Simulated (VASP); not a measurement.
**Al2GaP3: geometry relaxation (part 1 of 2)**

- system: Al2GaP3 (I-4m2, 6 atoms in the cell)
- method: Kohn-Sham DFT of a periodic cell, PBE, VASP PAW PBE potentials, recommended, no spin polarisation (VASP 6.6.1)

The structure was built on a prototype by a generator; it need not be a known phase. Its volume is 0.94 times that of the source entry. It belongs to a series of runs on one base structure; here: volume scaled by 0.94.

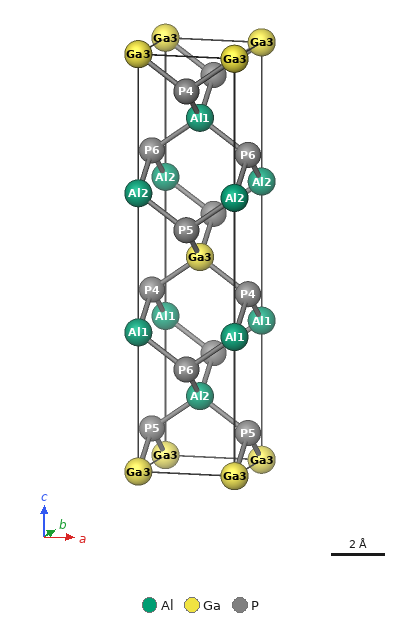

Fig. 1: The structure as given in the input (ball-and-stick view of the cell 2 times as large as that of the calculation, set on its symmetry axes, seen slightly off an axis; atoms are numbered from 1 in the order of the input). An atom can appear more than once, as a periodic image. Near neighbours in the periodic cell (some may lie outside the picture): Al has 4 P at 2.33 to 2.34 Å; Ga has 4 P at 2.34 Å; P has 2 Al at 2.33 Å and 2 Ga at 2.34 Å; P has 4 Al at 2.34 Å.

## Key numbers

```tsv
quantity	value
outcome	converged
space group (tolerance 0.01 Å)	I-4m2 (119)
electrons treated	34
free energy	−29.7436 eV
gap on the k-point mesh	1.51 eV
pressure	5.68 GPa
largest force (length of the vector)	0.006 eV/Å
hardware	4 threads of Intel Xeon (Granite Rapids), 96 GiB of memory available, shared host
wall time	2.5 min (CPU time 9.8 min)
peak memory	0.76 GiB
```

## Remarks

The cell is under a pressure of 5.7 GPa at this level, so it is not at its equilibrium volume.

## INCAR
```
SYSTEM = Al2GaP3
ALGO = Normal
EDIFF = 1E-6
EDIFFG = -0.02
ENCUT = 520
GGA = PE
IBRION = 2
ISIF = 4
ISMEAR = 0
KPAR = 4
LASPH = .TRUE.
LCHARG = .FALSE.
LREAL = .FALSE.
LWAVE = .FALSE.
NELM = 100
NSW = 30
PREC = Accurate
SIGMA = 0.03
```

## KPOINTS
```
k-points
0
G
  10 10 10
  0 0 0
```

## POSCAR
```
Al2GaP3
1.0
   -1.9076361923      1.9076361923      8.0862384309
    1.9076361923     -1.9076361923      8.0862384309
    1.9076361923      1.9076361923     -8.0862384309
Al Ga P
2 1 3
Direct
    0.3333590000      0.3333590000      0.0000000000
    0.6666410000      0.6666410000      0.0000000000
    0.0000000000      0.0000000000      0.0000000000
    0.9163060000      0.4163060000      0.5000000000
    0.5836940000      0.0836940000      0.5000000000
    0.2500000000      0.7500000000      0.5000000000
```

Launch command:
```bash
cat potpaw_PBE.64/Al/POTCAR potpaw_PBE.64/Ga_d/POTCAR potpaw_PBE.64/P/POTCAR > POTCAR
mpirun -np 4 vasp_std > vasp.out
```

## OSZICAR
```
N       E                     dE             d eps       ncg     rms          rms(c)
DAV:   1     0.199615112475E+03    0.19962E+03   -0.14974E+04  4406   0.173E+03
DAV:   2    -0.580915587830E+01   -0.20542E+03   -0.19717E+03  4891   0.367E+02
DAV:   3    -0.297947938503E+02   -0.23986E+02   -0.23054E+02  5083   0.102E+02
DAV:   4    -0.307433593388E+02   -0.94857E+00   -0.94341E+00  5508   0.215E+01
DAV:   5    -0.307724511566E+02   -0.29092E-01   -0.29064E-01  5705   0.355E+00    0.801E+00
DAV:   6    -0.298603500431E+02    0.91210E+00   -0.18238E+00  6436   0.157E+01    0.525E+00
DAV:   7    -0.297442370541E+02    0.11611E+00   -0.92079E-01  5303   0.467E+00    0.206E+00
DAV:   8    -0.297422930868E+02    0.19440E-02   -0.86666E-02  5785   0.330E+00    0.443E-01
DAV:   9    -0.297432833543E+02   -0.99027E-03   -0.64689E-03  5892   0.129E+00    0.162E-01
DAV:  10    -0.297433920463E+02   -0.10869E-03   -0.52959E-04  5208   0.182E-01    0.710E-02
DAV:  11    -0.297435951847E+02   -0.20314E-03   -0.33442E-04  5158   0.144E-01    0.284E-02
DAV:  12    -0.297435953233E+02   -0.13860E-06   -0.20778E-05  5210   0.361E-02    0.227E-02
DAV:  13    -0.297435986373E+02   -0.33140E-05   -0.47395E-06  5036   0.132E-02    0.103E-02
DAV:  14    -0.297435991179E+02   -0.48059E-06   -0.11845E-06  3442   0.138E-02
   1 F= -.29743599E+02 E0= -.29743599E+02  d E =-.297436E+02
       N       E                     dE             d eps       ncg     rms          rms(c)
DAV:   1    -0.297436347737E+02   -0.36136E-04   -0.21083E-03  4684   0.222E-01    0.205E-02
DAV:   2    -0.297436473314E+02   -0.12558E-04   -0.16232E-04  5564   0.774E-02    0.830E-03
DAV:   3    -0.297436466332E+02    0.69826E-06   -0.55055E-06  5123   0.152E-02
   2 F= -.29743647E+02 E0= -.29743647E+02  d E =-.475152E-04
```

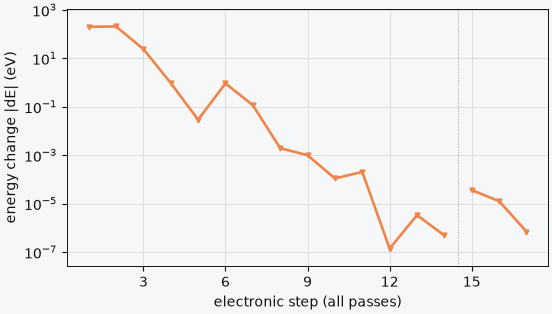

Fig. 2: Convergence of the self-consistent field: energy change |dE| against the electronic step. Each stretch between dotted lines is the SCF of one geometry step of a relaxation. The 2 ionic steps take 3 to 14 electronic steps each. The density is held fixed in the first few steps, and dE rises again when its update begins.

## Parts of OUTCAR
```
SYSTEM = Al2GaP3
   EDIFF = 1E-6
   EDIFFG = -0.02
   ENCUT = 520
   GGA = PE
   IBRION = 2
   ISIF = 4
   ISMEAR = 0
   LASPH = .TRUE.
   LREAL = .FALSE.
   NELM = 100
   NSW = 30
   PREC = Accurate

 ion  position               nearest neighbor table
   1  0.333  0.333  0.000-   4 2.33   4 2.33   6 2.34   6 2.34
   2  0.667  0.667  0.000-   5 2.33   5 2.33   6 2.34   6 2.34
   3  0.000  0.000  0.000-   5 2.34   4 2.34   5 2.34   4 2.34
   4  0.916  0.416  0.500-   1 2.33   1 2.33   3 2.34   3 2.34
   5  0.584  0.084  0.500-   2 2.33   2 2.33   3 2.34   3 2.34
   6  0.250  0.750  0.500-   2 2.34   1 2.34   1 2.34   2 2.34

  LATTYP: Found a body centered tetragonal cell.
 ALAT       =     3.8152723846
 C/A-ratio  =     4.2388787042

  Lattice vectors:

 A1 = (  -1.9076361923,   1.9076361923,   8.0862384309)
 A2 = (   1.9076361923,  -1.9076361923,   8.0862384309)
 A3 = (   1.9076361923,   1.9076361923,  -8.0862384309)

Analysis of symmetry for initial positions (statically):
=====================================================================
 Subroutine PRICEL returns:
 Original cell was already a primitive cell.

 Routine SETGRP: Setting up the symmetry group for a
 body centered tetragonal supercell.

 Subroutine GETGRP returns: Found  8 space group operations
 (whereof  8 operations were pure point group operations)
 out of a pool of 16 trial point group operations.

The static configuration has the point symmetry D_2d.

Analysis of symmetry for dynamics (positions and initial velocities):
=====================================================================
 Subroutine PRICEL returns:
 Original cell was already a primitive cell.

 Routine SETGRP: Setting up the symmetry group for a
 body centered tetragonal supercell.

 Subroutine GETGRP returns: Found  8 space group operations
 (whereof  8 operations were pure point group operations)
 out of a pool of 16 trial point group operations.

The dynamic configuration has the point symmetry D_2d.

 Subroutine INISYM returns: Found  8 space group operations
 (whereof  8 operations are pure point group operations),
 and found     1 'primitive' translations

----------------------------------------------------------------------------------------

                                     Primitive cell

  volume of cell :     117.7057

  direct lattice vectors                    reciprocal lattice vectors
    -1.907636192  1.907636192  8.086238431     0.000000000  0.262104484  0.061833448
     1.907636192 -1.907636192  8.086238431     0.262104484  0.000000000  0.061833448
     1.907636192  1.907636192 -8.086238431     0.262104484  0.262104484  0.000000000

  length of vectors
     8.524400486  8.524400486  8.524400486     0.269299342  0.269299342  0.370671716

  position of ions in fractional coordinates (direct lattice)
     0.333359000  0.333359000  0.000000000
     0.666641000  0.666641000  0.000000000
     0.000000000  0.000000000  0.000000000
     0.916306000  0.416306000  0.500000000
     0.583694000  0.083694000  0.500000000
     0.250000000  0.750000000  0.500000000

  ion indices of the primitive-cell ions
   primitive index   ion index
                 1           1
                 2           2
                 3           3
                 4           4
                 5           5
                 6           6

----------------------------------------------------------------------------------------

 KPOINTS: k-points

Automatic generation of k-mesh.
 Grid dimensions read from file:
 generate k-points for:   10   10   10

 Generating k-lattice:

  Cartesian coordinates                     Fractional coordinates (reciprocal lattice)
     0.000000000  0.026210448  0.006183345     0.100000000 -0.000000000  0.000000000
     0.026210448  0.000000000  0.006183345    -0.000000000  0.100000000  0.000000000
     0.026210448  0.026210448  0.000000000     0.000000000  0.000000000  0.100000000

  Length of vectors
     0.026929934  0.026929934  0.037067172

  Shift w.r.t. Gamma in fractional coordinates (k-lattice)
     0.000000000  0.000000000  0.000000000

 Subroutine IBZKPT returns following result:
 ===========================================

 Found    102 irreducible k-points:

 Following reciprocal coordinates:
            Coordinates               Weight
  0.000000  0.000000  0.000000      1.000000
  0.100000  0.000000 -0.000000      8.000000
  0.200000  0.000000 -0.000000      8.000000
  0.300000  0.000000 -0.000000      8.000000
  0.400000  0.000000 -0.000000      8.000000
  0.500000  0.000000 -0.000000      4.000000
  0.100000  0.100000 -0.000000      8.000000
  0.200000  0.100000 -0.000000     16.000000
  0.300000  0.100000 -0.000000     16.000000
  0.400000  0.100000 -0.000000     16.000000
  0.500000  0.100000  0.000000     16.000000
 -0.400000  0.100000  0.000000     16.000000
 -0.300000  0.100000  0.000000     16.000000
 -0.200000  0.100000  0.000000     16.000000
 -0.100000  0.100000  0.000000      4.000000
  0.200000  0.200000 -0.000000      8.000000
  0.300000  0.200000 -0.000000     16.000000
  0.400000  0.200000 -0.000000     16.000000
  0.500000  0.200000 -0.000000     16.000000
 -0.400000  0.200000  0.000000     16.000000
 -0.300000  0.200000  0.000000     16.000000
 -0.200000  0.200000  0.000000      4.000000
  0.300000  0.300000 -0.000000      8.000000
  0.400000  0.300000 -0.000000     16.000000
 [... further k-points ...]
   k-points           NKPTS =    102   k-points in BZ     NKDIM =    102   number of bands    NBANDS=     21
   number of dos      NEDOS =    301   number of ions     NIONS =      6
   total plane-waves  NPLWV = 262144
   dimension x,y,z NGX =    64 NGY =   64 NGZ =   64
   dimension x,y,z NGXF=   128 NGYF=  128 NGZF=  128
   ions per type =               2   1   3
   NGX,Y,Z   is equivalent  to a cutoff of  12.48, 12.48, 12.48 a.u.
   NGXF,Y,Z  is equivalent  to a cutoff of  24.96, 24.96, 24.96 a.u.
 SYSTEM =  Al2GaP3
   PREC   = accura    normal or accurate (medium, high low for compatibility)
   ISTART =      0    job   : 0-new  1-cont  2-samecut
   ICHARG =      2    charge: 1-file 2-atom 10-const
   ISPIN  =      1    spin polarized calculation?
   LNONCOLLINEAR =      F non collinear calculations
   LSORBIT =      F    spin-orbit coupling
   LASPH  =      T    aspherical Exc in radial PAW
   ENCUT  =  520.0 eV  38.22 Ry    6.18 a.u.  15.85 15.85 15.85*2*pi/ulx,y,z
   NELM   =    100;   NELMIN=  2; NELMDL= -5     # of ELM steps
   EDIFF  = 0.1E-05   stopping-criterion for ELM
   LREAL  =      F    real-space projection
   EDIFFG = -.2E-01   stopping-criterion for IOM
   NSW    =     30    number of steps for IOM
   IBRION =      2    ionic relax: 0-MD 1-quasi-New 2-CG
   NFREE  =      1    steps in history (QN), initial steepest desc. (CG)
   ISIF   =      4    stress and relaxation
   ISYM   =      2    0-nonsym 1-usesym 2-fastsym
   POTIM  = 0.5000    time-step for ionic-motion
   TEBEG  =    0.0;   TEEND  =   0.0 temperature during run
   PSTRESS=    0.0 pullay stress
   NELECT =      34.0000    total number of electrons
   NUPDOWN=      -1.0000    fix difference up-down
   EMIN   =  10.00;   EMAX   =-10.00  energy-range for DOS
   EFERMI =   0.00;   METHOD = LEGACY
   ISMEAR =     0;   SIGMA  =   0.03  broadening in eV -4-tet -1-fermi 0-gaus
   EFERMI_NEDOS =   21; number of points for ismear=-14 and -15
   IALGO  =     38    algorithm
   IMIX   =      4    mixing-type and parameters
     AMIX     =   0.40;   BMIX     =  1.00
     AMIX_MAG =   1.60;   BMIX_MAG =  1.00
  volume/ion in A,a.u.               =      19.62       132.39
  Fermi-wavevector in a.u.,A,eV,Ry     =   1.082186  2.045035 15.934145  1.171127
  Thomas-Fermi vector in A             =   2.218221
   LORBIT       =      0    0 simple, 1 ext, 2 COOP (PROOUT), +10 PAW based schemes
   GGA     = PE    functional components
   LHFCALC =     F    Hartree Fock is set to
   AEXX    =    0.0000 exact exchange contribution
   IVDW    =     0    specifies the selected vdW correction
   LEPSILON=     F    determine dielectric tensor
   LRPA    =     F    only Hartree local field effects (RPA)
 conjugate gradient relaxation of ions
 non-spin polarized calculation
 Gauss-broadening in eV      SIGMA  =   0.03
  energy-cutoff  :      520.00
  volume of cell :      117.71
 maximum number of plane-waves:      3185
   NGX = 31   NGY = 31   NGZ = 31
```
